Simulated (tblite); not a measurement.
Geometry relaxation of C$_{6}$H$_{13}$ClOSi

C$_{6}$H$_{13}$ClOSi, SMILES [SiH3][C@H]1COCC[C@H](Cl)C1, computed with GFN2-xTB geometry optimisation, gas phase (tblite 0.8.0).

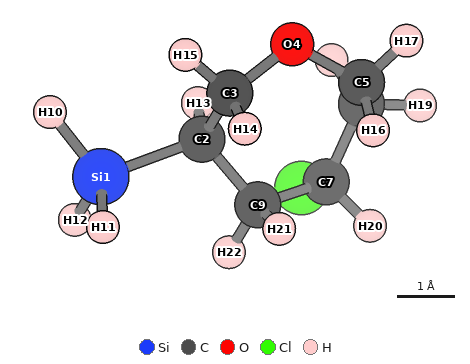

Figure 1. The input geometry (ball-and-stick view, seen at a tilt; atoms are numbered from 1 in the order of the input). Bond lengths as drawn: C–C 1.52 to 1.55 Å, C–Cl 1.80 Å, C–H 1.08 to 1.10 Å, C–O 1.43 to 1.44 Å, C–Si 1.93 Å and H–Si 1.47 to 1.48 Å.

## The input
```
{"job": {"xc": "GFN2-xTB", "basis": "xTB", "kind": "relax"}, "charge": 0, "multiplicity": 1}
Si     2.833000     0.109600    -0.498800
C      0.904800     0.080900    -0.433400
C      0.389900    -1.342400    -0.728700
O     -0.992000    -1.354700    -1.117900
C     -1.916300    -1.002300    -0.081800
C     -2.055900     0.510800    -0.027000
C     -1.034600     1.181100     0.899200
Cl    -0.928300     2.928300     0.485400
C      0.378800     0.570400     0.939900
H      3.279200    -0.337700    -1.831400
H      3.354700    -0.808500     0.537600
H      3.307300     1.485700    -0.230000
H      0.569900     0.764800    -1.200500
H      0.544500    -2.030100     0.103600
H      0.917500    -1.756200    -1.584100
H     -1.659300    -1.457200     0.884500
H     -2.878500    -1.417400    -0.391800
H     -1.970200     0.912400    -1.040900
H     -3.055900     0.768600     0.343500
H     -1.423600     1.160200     1.932100
H      0.369900    -0.259800     1.652400
H      1.054600     1.312800     1.387300
```

The first line tells a small driver script what to run in tblite; the rest is the geometry in Å.

Launch command:
```bash
OMP_NUM_THREADS=1 python <driver script> task.json out
```

## The program's output
```
step      E/eV     max force
  0    -811.55168    1.174
  1    -811.60796    0.430
  2    -811.62542    0.285
  3    -811.63955    0.246
  4    -811.64743    0.198
  5    -811.65204    0.141
  6    -811.65561    0.161
  7    -811.65802    0.124
  8    -811.65936    0.072
  9    -811.66034    0.068
 10    -811.66138    0.083
 11    -811.66240    0.072
 12    -811.66315    0.061
 13    -811.66365    0.051
 14    -811.66407    0.046
 15    -811.66448    0.046
 16    -811.66481    0.037
 17    -811.66481    0.037
 18    -811.66494    0.030
 19    -811.66513    0.024
 20    -811.66521    0.022
 21    -811.66534    0.019
 22    -811.66541    0.017
 23    -811.66548    0.015
 24    -811.66555    0.020
 25    -811.66561    0.019
 26    -811.66567    0.015
 27    -811.66572    0.017
 28    -811.66577    0.020
 29    -811.66583    0.016
 30    -811.66587    0.018
 31    -811.66590    0.013
 32    -811.66594    0.015
 33    -811.66597    0.012
 34    -811.66600    0.010
 35    -811.66602    0.009
 36    -811.66604    0.009
 37    -811.66605    0.009
 38    -811.66606    0.008
 39    -811.66608    0.007
 40    -811.66609    0.008
 41    -811.66611    0.011
 42    -811.66613    0.012
 43    -811.66615    0.012
 44    -811.66616    0.007
 45    -811.66617    0.006
 46    -811.66617    0.005
 47    -811.66618    0.007
 48    -811.66619    0.006
 49    -811.66619    0.005
 50    -811.66619    0.004
```

## Trajectory as extended XYZ (Å, eV, eV/Å), 12 frames, from step=0 to step=50
```
22
Properties=species:S:1:pos:R:3:forces:R:3 step=0 energy=-811.55168
Si    2.8330    0.1096   -0.4988   -0.0150   0.0140   0.1270
C     0.9048    0.0809   -0.4334    0.5170  -0.4380   0.9590
C     0.3899   -1.3424   -0.7287   -0.7930   0.6990  -0.4900
O    -0.9920   -1.3547   -1.1179    0.2160  -0.4190   0.7930
C    -1.9163   -1.0023   -0.0818    0.3620  -0.1650  -0.8390
C    -2.0559    0.5108   -0.0270   -0.0800   0.5400   0.5050
C    -1.0346    1.1811    0.8992    0.0980  -0.1420   0.4580
Cl   -0.9283    2.9283    0.4854    0.0010  -0.1070  -0.0600
C     0.3788    0.5704    0.9399    0.0260   0.1060  -0.3420
H     3.2792   -0.3377   -1.8314   -0.0790   0.0710   0.2060
H     3.3547   -0.8085    0.5376   -0.0740   0.1670  -0.1780
H     3.3073    1.4857   -0.2300   -0.1290  -0.2990  -0.0520
H     0.5699    0.7648   -1.2005   -0.3190   0.0620  -0.2480
H     0.5445   -2.0301    0.1036    0.0280   0.1000   0.3140
H     0.9175   -1.7562   -1.5841   -0.0230  -0.0200  -0.2440
H    -1.6593   -1.4572    0.8845    0.1620   0.1410  -0.1110
H    -2.8785   -1.4174   -0.3918    0.0500  -0.1220  -0.1490
H    -1.9702    0.9124   -1.0409    0.0590  -0.1590   0.0760
H    -3.0559    0.7686    0.3435    0.1100   0.0120  -0.0910
H    -1.4236    1.1602    1.9321    0.0580   0.0810  -0.2230
H     0.3699   -0.2598    1.6524   -0.0440  -0.0990  -0.1560
H     1.0546    1.3128    1.3873   -0.1320  -0.0220  -0.2530
22
Properties=species:S:1:pos:R:3:forces:R:3 step=4 energy=-811.64743
Si    2.8294    0.1061   -0.4902   -0.1190  -0.0370   0.0000
C     0.9161    0.0748   -0.4106   -0.1610  -0.0340  -0.1100
C     0.3727   -1.3238   -0.7356    0.0920  -0.0870   0.0350
O    -0.9885   -1.3911   -1.0945   -0.0160  -0.0030  -0.1290
C    -1.9058   -1.0007   -0.1056   -0.0580  -0.0230   0.0690
C    -2.0503    0.5242   -0.0086   -0.0160  -0.1240  -0.0710
C    -1.0263    1.1768    0.9156   -0.0640   0.0200  -0.0170
Cl   -0.9262    2.9200    0.4808    0.0390  -0.0010  -0.0270
C     0.3792    0.5694    0.9348   -0.0090  -0.0110   0.0220
H     3.2708   -0.3317   -1.8136   -0.0300  -0.0100  -0.0070
H     3.3525   -0.7986    0.5280    0.0520  -0.0630   0.0850
H     3.2965    1.4651   -0.2328   -0.0240   0.0440   0.0270
H     0.5578    0.7496   -1.1934   -0.0500   0.0300  -0.0180
H     0.5459   -2.0032    0.1146    0.0780   0.0810   0.0970
H     0.9017   -1.7457   -1.5966   -0.0770   0.0810  -0.0220
H    -1.6460   -1.4404    0.8669    0.0540   0.0260   0.0490
H    -2.8669   -1.4262   -0.4114    0.0540   0.0020  -0.1030
H    -1.9619    0.9046   -1.0276    0.0890   0.0750   0.0100
H    -3.0548    0.7730    0.3421    0.0590   0.0070   0.0170
H    -1.4205    1.1680    1.9341    0.0400   0.0400   0.1090
H     0.3669   -0.2671    1.6374    0.0170  -0.0790   0.0170
H     1.0473    1.3165    1.3654    0.0500   0.0660  -0.0350
22
Properties=species:S:1:pos:R:3:forces:R:3 step=9 energy=-811.66034
Si    2.8133    0.0993   -0.4833    0.0100   0.0000   0.0010
C     0.8987    0.0750   -0.4169    0.0130   0.0410  -0.0300
C     0.3708   -1.3272   -0.7349    0.0460   0.0310  -0.0020
O    -0.9880   -1.4013   -1.0973   -0.0010  -0.0330   0.0100
C    -1.9042   -1.0066   -0.1086   -0.0150   0.0340   0.0200
C    -2.0459    0.5186   -0.0098    0.0260   0.0080   0.0150
C    -1.0294    1.1747    0.9229    0.0290   0.0090   0.0040
Cl   -0.9190    2.9155    0.4738    0.0120  -0.0170  -0.0100
C     0.3762    0.5673    0.9359    0.0080  -0.0050  -0.0160
H     3.2607   -0.3328   -1.8088   -0.0420  -0.0130   0.0260
H     3.3566   -0.8031    0.5365   -0.0370   0.0140  -0.0060
H     3.2842    1.4621   -0.2282   -0.0540  -0.0230   0.0230
H     0.5405    0.7524   -1.1982   -0.0380   0.0010   0.0070
H     0.5606   -1.9853    0.1312    0.0060   0.0060  -0.0670
H     0.8907   -1.7350   -1.6058    0.0200  -0.0230   0.0320
H    -1.6364   -1.4345    0.8688   -0.0400  -0.0270  -0.0320
H    -2.8589   -1.4311   -0.4322    0.0070  -0.0020   0.0270
H    -1.9429    0.9149   -1.0224    0.0340   0.0040   0.0260
H    -3.0472    0.7728    0.3424   -0.0050  -0.0200  -0.0270
H    -1.4124    1.1778    1.9480   -0.0040   0.0090   0.0000
H     0.3714   -0.2757    1.6348    0.0300   0.0350   0.0010
H     1.0498    1.3216    1.3512   -0.0070  -0.0300  -0.0020
22
Properties=species:S:1:pos:R:3:forces:R:3 step=13 energy=-811.66365
Si    2.8070    0.0974   -0.4807   -0.0220   0.0170  -0.0140
C     0.8937    0.0820   -0.4241   -0.0090  -0.0280   0.0190
C     0.3740   -1.3228   -0.7376   -0.0160  -0.0190  -0.0150
O    -0.9863   -1.4074   -1.0949    0.0010  -0.0090  -0.0130
C    -1.9031   -1.0063   -0.1083    0.0170  -0.0240  -0.0100
C    -2.0397    0.5187   -0.0077   -0.0040  -0.0150   0.0020
C    -1.0263    1.1749    0.9271   -0.0030   0.0020  -0.0030
Cl   -0.9127    2.9118    0.4685    0.0090   0.0200  -0.0010
C     0.3770    0.5669    0.9331    0.0190   0.0160   0.0160
H     3.2477   -0.3380   -1.8044   -0.0060  -0.0200  -0.0140
H     3.3490   -0.8033    0.5405   -0.0420   0.0040   0.0010
H     3.2673    1.4593   -0.2195   -0.0110   0.0280   0.0230
H     0.5243    0.7578   -1.2020    0.0150  -0.0090   0.0190
H     0.5700   -1.9803    0.1253    0.0080   0.0020   0.0090
H     0.8947   -1.7373   -1.6042    0.0160   0.0110  -0.0200
H    -1.6425   -1.4405    0.8671   -0.0080  -0.0070   0.0130
H    -2.8567   -1.4319   -0.4332   -0.0080   0.0280   0.0060
H    -1.9269    0.9209   -1.0167    0.0060  -0.0240   0.0020
H    -3.0447    0.7683    0.3362   -0.0020   0.0170  -0.0090
H    -1.4090    1.1835    1.9524    0.0030  -0.0030  -0.0040
H     0.3808   -0.2722    1.6351    0.0030  -0.0230  -0.0170
H     1.0519    1.3182    1.3471    0.0330   0.0380   0.0090
22
Properties=species:S:1:pos:R:3:forces:R:3 step=18 energy=-811.66494
Si    2.8025    0.0996   -0.4821    0.0070   0.0100  -0.0030
C     0.8913    0.0814   -0.4242   -0.0010   0.0070   0.0070
C     0.3744   -1.3238   -0.7401   -0.0040  -0.0050   0.0090
O    -0.9860   -1.4118   -1.0958   -0.0050   0.0010   0.0090
C    -1.9012   -1.0085   -0.1086   -0.0070  -0.0020   0.0070
C    -2.0371    0.5170   -0.0065    0.0180   0.0080  -0.0040
C    -1.0245    1.1756    0.9283    0.0120  -0.0020   0.0050
Cl   -0.9092    2.9129    0.4667   -0.0010  -0.0040   0.0050
C     0.3801    0.5687    0.9343   -0.0040  -0.0030   0.0040
H     3.2417   -0.3428   -1.8044    0.0010  -0.0020  -0.0060
H     3.3385   -0.8022    0.5415   -0.0300   0.0040  -0.0010
H     3.2590    1.4620   -0.2127   -0.0070   0.0090   0.0040
H     0.5210    0.7579   -1.1999    0.0040   0.0040  -0.0050
H     0.5739   -1.9789    0.1234    0.0000  -0.0210   0.0130
H     0.8982   -1.7363   -1.6062   -0.0060   0.0170  -0.0110
H    -1.6458   -1.4442    0.8676    0.0150  -0.0070   0.0060
H    -2.8573   -1.4280   -0.4325   -0.0130   0.0040  -0.0130
H    -1.9203    0.9186   -1.0146    0.0020  -0.0180  -0.0220
H    -3.0437    0.7690    0.3323    0.0190   0.0040   0.0010
H    -1.4076    1.1852    1.9532    0.0040   0.0030  -0.0010
H     0.3849   -0.2736    1.6328    0.0030   0.0040   0.0040
H     1.0568    1.3216    1.3467   -0.0060  -0.0110  -0.0090
22
Properties=species:S:1:pos:R:3:forces:R:3 step=22 energy=-811.66541
Si    2.8026    0.1018   -0.4833   -0.0070   0.0020   0.0010
C     0.8911    0.0813   -0.4237   -0.0010  -0.0030   0.0040
C     0.3740   -1.3245   -0.7383   -0.0070   0.0030  -0.0080
O    -0.9865   -1.4123   -1.0941    0.0010  -0.0100  -0.0020
C    -1.9022   -1.0089   -0.1071    0.0120  -0.0040  -0.0050
C    -2.0343    0.5170   -0.0077   -0.0020  -0.0030   0.0040
C    -1.0231    1.1755    0.9283    0.0030  -0.0040  -0.0030
Cl   -0.9092    2.9126    0.4679    0.0040   0.0050  -0.0010
C     0.3802    0.5680    0.9346    0.0080   0.0040   0.0040
H     3.2419   -0.3430   -1.8053    0.0010   0.0050   0.0020
H     3.3315   -0.8015    0.5419   -0.0150   0.0020   0.0030
H     3.2574    1.4646   -0.2117   -0.0060   0.0010  -0.0010
H     0.5218    0.7581   -1.2001   -0.0050  -0.0090   0.0060
H     0.5738   -1.9823    0.1242    0.0040   0.0060  -0.0150
H     0.8962   -1.7325   -1.6076    0.0000  -0.0040  -0.0010
H    -1.6437   -1.4456    0.8682   -0.0150   0.0000   0.0000
H    -2.8589   -1.4263   -0.4341    0.0080   0.0050   0.0130
H    -1.9190    0.9141   -1.0183    0.0120  -0.0090   0.0070
H    -3.0395    0.7708    0.3322   -0.0080   0.0110  -0.0050
H    -1.4069    1.1854    1.9532    0.0010  -0.0050  -0.0080
H     0.3855   -0.2734    1.6341    0.0010   0.0000  -0.0010
H     1.0570    1.3205    1.3457    0.0110   0.0070   0.0060
22
Properties=species:S:1:pos:R:3:forces:R:3 step=27 energy=-811.66572
Si    2.8007    0.1037   -0.4839   -0.0050  -0.0030   0.0000
C     0.8903    0.0807   -0.4229   -0.0040  -0.0020  -0.0160
C     0.3733   -1.3248   -0.7395    0.0080  -0.0040   0.0000
O    -0.9874   -1.4151   -1.0936   -0.0010   0.0060   0.0080
C    -1.9013   -1.0097   -0.1061   -0.0110   0.0010   0.0090
C    -2.0321    0.5165   -0.0077    0.0040  -0.0030  -0.0070
C    -1.0210    1.1753    0.9279   -0.0060   0.0060   0.0030
Cl   -0.9077    2.9132    0.4686    0.0030  -0.0030  -0.0010
C     0.3823    0.5684    0.9358   -0.0020  -0.0050  -0.0070
H     3.2422   -0.3410   -1.8049    0.0020   0.0050   0.0020
H     3.3216   -0.8005    0.5438    0.0030  -0.0030   0.0090
H     3.2540    1.4668   -0.2115   -0.0030   0.0010  -0.0010
H     0.5198    0.7566   -1.1988   -0.0100   0.0090  -0.0030
H     0.5753   -1.9836    0.1211    0.0050  -0.0020  -0.0010
H     0.8951   -1.7311   -1.6098    0.0010   0.0000  -0.0030
H    -1.6459   -1.4470    0.8695    0.0030   0.0000   0.0030
H    -2.8590   -1.4245   -0.4319   -0.0080  -0.0060   0.0000
H    -1.9136    0.9088   -1.0195    0.0090   0.0110  -0.0010
H    -3.0377    0.7747    0.3295    0.0100  -0.0040  -0.0100
H    -1.4063    1.1841    1.9515   -0.0020   0.0010   0.0130
H     0.3867   -0.2731    1.6350    0.0040  -0.0010   0.0040
H     1.0600    1.3209    1.3465   -0.0010  -0.0040  -0.0010
22
Properties=species:S:1:pos:R:3:forces:R:3 step=31 energy=-811.66590
Si    2.7987    0.1043   -0.4836    0.0000   0.0010   0.0020
C     0.8887    0.0808   -0.4248   -0.0040   0.0030   0.0050
C     0.3735   -1.3255   -0.7408   -0.0080   0.0040   0.0030
O    -0.9883   -1.4165   -1.0918   -0.0010  -0.0130  -0.0010
C    -1.9023   -1.0103   -0.1041    0.0090  -0.0010  -0.0060
C    -2.0295    0.5164   -0.0085   -0.0020   0.0010   0.0000
C    -1.0201    1.1754    0.9289   -0.0010  -0.0090   0.0030
Cl   -0.9057    2.9128    0.4687    0.0000  -0.0020   0.0030
C     0.3831    0.5679    0.9356   -0.0040  -0.0030   0.0010
H     3.2431   -0.3384   -1.8041    0.0040  -0.0010   0.0000
H     3.3157   -0.8001    0.5468    0.0040   0.0040  -0.0020
H     3.2505    1.4680   -0.2117   -0.0010  -0.0010   0.0020
H     0.5155    0.7575   -1.1989    0.0000  -0.0020  -0.0020
H     0.5781   -1.9847    0.1189    0.0040   0.0020   0.0010
H     0.8947   -1.7309   -1.6123   -0.0120   0.0050   0.0030
H    -1.6472   -1.4478    0.8717    0.0030   0.0080   0.0000
H    -2.8605   -1.4249   -0.4298    0.0080   0.0040   0.0030
H    -1.9070    0.9080   -1.0204    0.0070   0.0020   0.0020
H    -3.0352    0.7768    0.3248   -0.0070   0.0040  -0.0030
H    -1.4063    1.1835    1.9527    0.0030   0.0040   0.0000
H     0.3886   -0.2728    1.6358    0.0000  -0.0060  -0.0060
H     1.0617    1.3198    1.3461   -0.0040  -0.0030  -0.0090
22
Properties=species:S:1:pos:R:3:forces:R:3 step=36 energy=-811.66604
Si    2.7970    0.1048   -0.4833   -0.0030   0.0020  -0.0030
C     0.8866    0.0810   -0.4256    0.0020  -0.0070  -0.0050
C     0.3724   -1.3257   -0.7412    0.0030  -0.0040  -0.0020
O    -0.9894   -1.4206   -1.0902    0.0000   0.0040   0.0050
C    -1.9019   -1.0105   -0.1032   -0.0040   0.0020   0.0050
C    -2.0280    0.5166   -0.0093   -0.0010  -0.0010  -0.0020
C    -1.0200    1.1743    0.9302   -0.0030   0.0030  -0.0020
Cl   -0.9042    2.9117    0.4699    0.0000   0.0040   0.0030
C     0.3825    0.5666    0.9355    0.0020  -0.0010  -0.0020
H     3.2448   -0.3369   -1.8030    0.0010  -0.0030   0.0020
H     3.3129   -0.7984    0.5485    0.0040   0.0030  -0.0020
H     3.2476    1.4688   -0.2112   -0.0010   0.0020   0.0030
H     0.5126    0.7578   -1.1993    0.0040  -0.0020   0.0010
H     0.5810   -1.9849    0.1177   -0.0020   0.0020   0.0000
H     0.8917   -1.7296   -1.6140    0.0020  -0.0010  -0.0050
H    -1.6470   -1.4460    0.8735    0.0030   0.0040   0.0020
H    -2.8603   -1.4246   -0.4276   -0.0040  -0.0010   0.0020
H    -1.9002    0.9080   -1.0205    0.0000  -0.0020  -0.0010
H    -3.0347    0.7792    0.3200    0.0020   0.0000  -0.0030
H    -1.4058    1.1839    1.9539   -0.0030  -0.0040   0.0020
H     0.3899   -0.2748    1.6347   -0.0030  -0.0040  -0.0010
H     1.0620    1.3186    1.3438    0.0010   0.0030   0.0050
22
Properties=species:S:1:pos:R:3:forces:R:3 step=40 energy=-811.66609
Si    2.7962    0.1056   -0.4837    0.0070   0.0000   0.0020
C     0.8862    0.0801   -0.4263    0.0010   0.0060   0.0030
C     0.3723   -1.3265   -0.7419   -0.0020   0.0040   0.0010
O    -0.9901   -1.4216   -1.0889    0.0000   0.0000  -0.0040
C    -1.9023   -1.0102   -0.1020    0.0040   0.0000  -0.0010
C    -2.0274    0.5170   -0.0099    0.0010   0.0020  -0.0010
C    -1.0201    1.1743    0.9305    0.0010  -0.0030  -0.0010
Cl   -0.9037    2.9120    0.4715   -0.0010   0.0000   0.0040
C     0.3826    0.5660    0.9352   -0.0030   0.0010   0.0000
H     3.2457   -0.3373   -1.8023    0.0000  -0.0010  -0.0020
H     3.3130   -0.7966    0.5483    0.0040   0.0000   0.0010
H     3.2461    1.4696   -0.2102   -0.0020   0.0020  -0.0010
H     0.5125    0.7572   -1.1996   -0.0010   0.0010  -0.0050
H     0.5819   -1.9847    0.1174    0.0010  -0.0060  -0.0040
H     0.8908   -1.7293   -1.6159   -0.0030  -0.0030   0.0050
H    -1.6462   -1.4440    0.8750   -0.0030   0.0000   0.0040
H    -2.8610   -1.4246   -0.4259    0.0030   0.0010   0.0070
H    -1.8975    0.9074   -1.0211   -0.0010  -0.0010  -0.0040
H    -3.0345    0.7804    0.3172   -0.0010   0.0040   0.0000
H    -1.4064    1.1828    1.9543    0.0000  -0.0030  -0.0040
H     0.3897   -0.2763    1.6336   -0.0020   0.0050   0.0000
H     1.0619    1.3182    1.3439   -0.0020  -0.0080   0.0010
22
Properties=species:S:1:pos:R:3:forces:R:3 step=45 energy=-811.66617
Si    2.7965    0.1068   -0.4839   -0.0030  -0.0020   0.0020
C     0.8860    0.0800   -0.4273    0.0000  -0.0030  -0.0010
C     0.3718   -1.3268   -0.7426    0.0010  -0.0020   0.0010
O    -0.9913   -1.4227   -1.0873    0.0000   0.0000   0.0040
C    -1.9021   -1.0094   -0.0998   -0.0020   0.0020   0.0010
C    -2.0266    0.5181   -0.0118   -0.0010   0.0000  -0.0010
C    -1.0204    1.1739    0.9302    0.0000   0.0010  -0.0020
Cl   -0.9034    2.9127    0.4759   -0.0020   0.0000   0.0020
C     0.3819    0.5650    0.9344    0.0020  -0.0010   0.0000
H     3.2472   -0.3382   -1.8016   -0.0010   0.0040   0.0000
H     3.3151   -0.7938    0.5486    0.0020  -0.0010   0.0030
H     3.2429    1.4717   -0.2089    0.0000   0.0000  -0.0060
H     0.5123    0.7564   -1.2013    0.0010   0.0010   0.0030
H     0.5835   -1.9863    0.1152   -0.0010   0.0000   0.0010
H     0.8886   -1.7298   -1.6175    0.0000   0.0020  -0.0010
H    -1.6456   -1.4405    0.8785    0.0030   0.0000  -0.0040
H    -2.8614   -1.4246   -0.4206    0.0000  -0.0020   0.0000
H    -1.8935    0.9060   -1.0237   -0.0010   0.0010  -0.0010
H    -3.0341    0.7838    0.3122    0.0010   0.0030   0.0000
H    -1.4075    1.1795    1.9536    0.0000  -0.0010  -0.0010
H     0.3884   -0.2778    1.6319   -0.0030  -0.0030   0.0010
H     1.0615    1.3154    1.3451    0.0030   0.0020   0.0000
22
Properties=species:S:1:pos:R:3:forces:R:3 step=50 energy=-811.66619
Si    2.7963    0.1065   -0.4834    0.0020   0.0000   0.0000
C     0.8859    0.0793   -0.4273    0.0000   0.0000   0.0030
C     0.3716   -1.3273   -0.7426    0.0000   0.0000   0.0000
O    -0.9917   -1.4233   -1.0864    0.0000   0.0000  -0.0040
C    -1.9023   -1.0089   -0.0992    0.0010  -0.0010  -0.0010
C    -2.0264    0.5187   -0.0128    0.0010   0.0000   0.0000
C    -1.0203    1.1738    0.9299   -0.0010   0.0010   0.0010
Cl   -0.9040    2.9131    0.4778    0.0000   0.0000   0.0000
C     0.3819    0.5645    0.9343   -0.0020   0.0000   0.0010
H     3.2472   -0.3371   -1.8014   -0.0010   0.0000  -0.0010
H     3.3162   -0.7932    0.5495   -0.0010   0.0010   0.0000
H     3.2417    1.4722   -0.2105    0.0000  -0.0010  -0.0020
H     0.5124    0.7563   -1.2010    0.0010  -0.0010   0.0010
H     0.5839   -1.9870    0.1149    0.0000   0.0000   0.0010
H     0.8879   -1.7296   -1.6181    0.0000  -0.0010   0.0000
H    -1.6447   -1.4393    0.8790    0.0000   0.0020   0.0020
H    -2.8615   -1.4251   -0.4190   -0.0010   0.0010  -0.0010
H    -1.8925    0.9059   -1.0248    0.0010   0.0000   0.0000
H    -3.0337    0.7858    0.3106    0.0000   0.0000  -0.0010
H    -1.4078    1.1781    1.9531    0.0000   0.0000   0.0010
H     0.3873   -0.2786    1.6316    0.0010   0.0020   0.0010
H     1.0620    1.3147    1.3451   -0.0020  -0.0020   0.0000
```

## Summary

```tsv
quantity	value
outcome	converged
total energy	−811.6662 eV
hardware	1 CPU thread, shared host
peak memory	1.3 GiB
```

Cost: the GFN2-xTB geometry optimisation behind this (22 atoms in its input) needed 0.36 s (wall time) on one thread of Arm Neoverse V2. The machine was shared with other jobs.
